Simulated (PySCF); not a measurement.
# CH5GeO (doublet): what the fields show

The calculation's input:

```
{"job": {"kind": "epr", "basis": "pcH-1"}, "charge": 0, "multiplicity": 2}
Ge     0.598188     0.834565    -0.190854
C      0.138529    -1.136702    -0.420968
O     -0.168343     1.082045     1.402730
H     -0.407973     1.679633    -1.169345
H      0.404215    -1.480838    -1.414339
H      0.662338    -1.724182     0.324980
H     -0.931644    -1.221759    -0.265520
H     -0.295309     1.967236     1.733316
```

Run with:

```sh
OMP_NUM_THREADS=1 python cluster_run.py task.json out
```

Geometry: GFN2-xTB.

Method: UKS B3LYP, def2-TZVP-core on Ge, pcH-1 on C H O, non-relativistic, mean-field spin-orbit, GIAO (PySCF).

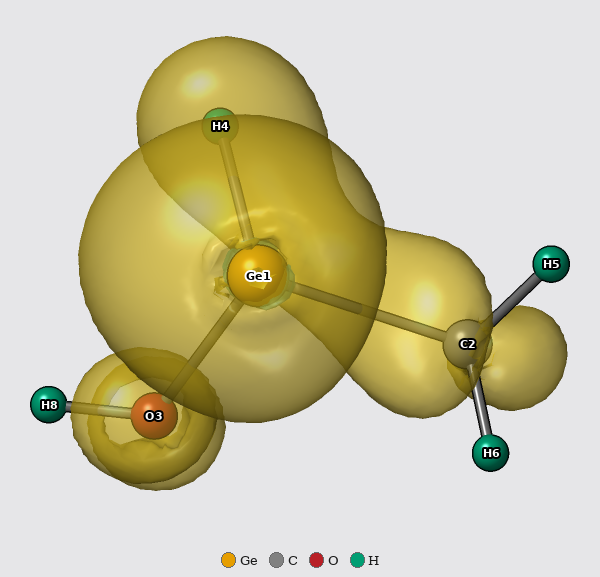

Figure 1. Isosurfaces of the spin density (α minus β) at +0.015 (yellow) and −0.015 e/Å³ (cyan), seen across its widest extent.

Which atoms carry the spin?

The unpaired spin (1 electron) lies mostly on Ge1 (about 0.6), O3 (about 0.1), H4 (about 0.1) and C2 (about 0.1), in electrons by Hirshfeld's partition.

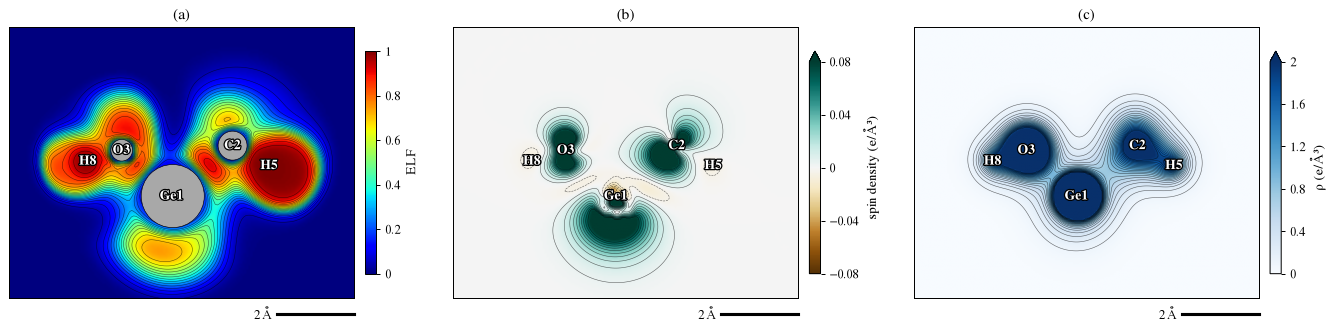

Figure 2. (a) ELF; (b) spin density; (c) total electron density on the plane of atoms C2, Ge1 and O3. Grey discs cover the atomic cores in the ELF map.

What does the map show?

The plane passes through Ge, C, O and H nuclei.
Ge–O (1.79 Å): ρ at the midpoint is about 0.95 e/Å³; the ELF peaks at about 0.85 in the valence shell of O, 0.6 Å from its nucleus, and is about 0.30 at the midpoint.
C–Ge (2.04 Å): ρ at the midpoint is about 0.77 e/Å³; the ELF peaks at about 0.90 in the valence shell of C, 0.8 Å from its nucleus, and is about 0.75 at the midpoint.
O–H (0.95 Å): the density is about 3.8 e/Å³ at the midpoint; the ELF climbs to about 1 towards the hydrogen, as it does in any bond to H (an ordinary covalent bond to hydrogen).
C–H (1.08 Å): the density is about 2 e/Å³ at the midpoint; the ELF climbs to about 1 towards the hydrogen; a covalent bond by its length.
The ELF also peaks beside O3, away from the bonds: non-bonding electrons, paired or unpaired.

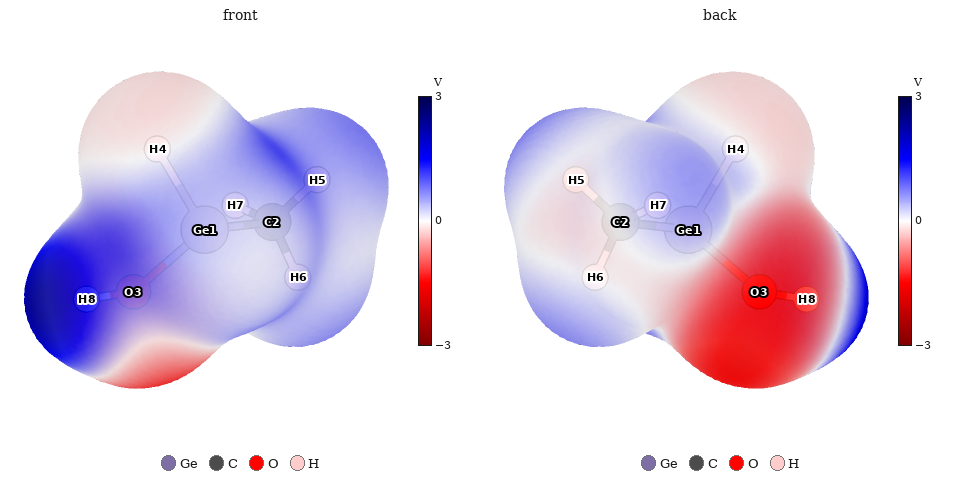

Figure 3. The molecular electrostatic potential painted on the density surface at 0.002 e/bohr³, seen from the front and from behind; the colour scale runs from red (negative) to blue (positive).

Which sites attract a positive test charge, and which a negative one?

A positive charge is drawn to the negative regions and a negative charge to the positive ones. The most negative region (about −1.5 V) lies over O3, the most positive (about +2.3 V) over H8. O3 is the likeliest acceptor of a hydrogen bond.

The PySCF run behind this (8 atoms in its input) needed 80 s (wall time) on one thread of Intel Xeon at 2.7 GHz, with a peak memory of 0.72 GiB. The host was shared with other jobs, which can slow a run.
